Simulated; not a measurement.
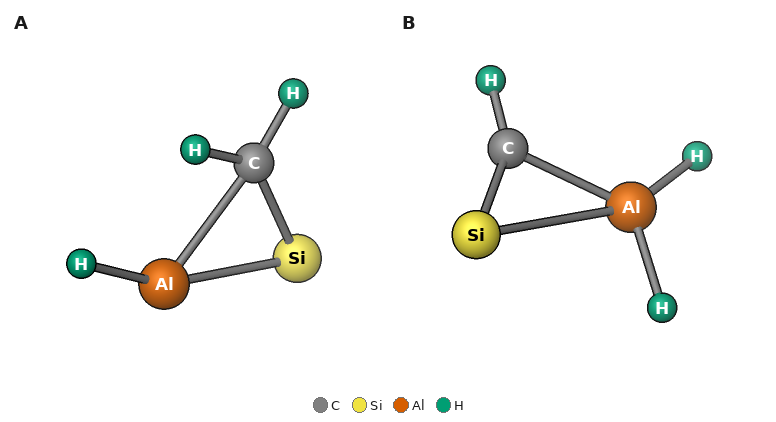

2 stationary structures of one formula. Geometries: PBE0-D4/def2-TZVP. Electronic energies: r2SCAN-D4/def2-TZVPP, without zero-point energy. No frequency run is at hand to confirm each as a minimum.

> Which is lowest in energy, and by how much?

B is lowest (Cs); A lies 0.231 eV above it (Cs).

Give E(B) − E(A) in eV at these levels too: B3LYP-D4/def2-TZVPP; RHF-CCSD(T) (frozen core)/def2-TZVPP; PBE0-D4/def2-TZVP; ωB97M-V/def2-TZVPP; PBE0-D4/def2-TZVPP; r2SCAN-D4/def2-TZVPP; PBE-D4/def2-TZVPP.

| level | E(B) − E(A) (eV) |
| --- | --- |
| B3LYP-D4/def2-TZVPP | −0.395 |
| RHF-CCSD(T) (frozen core)/def2-TZVPP | −0.376 |
| PBE0-D4/def2-TZVP | −0.202 |
| ωB97M-V/def2-TZVPP | −0.419 |
| PBE0-D4/def2-TZVPP | −0.195 |
| r2SCAN-D4/def2-TZVPP | −0.231 |
| PBE-D4/def2-TZVPP | −0.118 |

Cost: 14 timed runs behind this (inputs of 6 atoms) needed 1.7 to 18 s of wall time each (median 3.7 s), on 2 threads of Arm Neoverse V1. The hosts were shared, and the program was a development build.
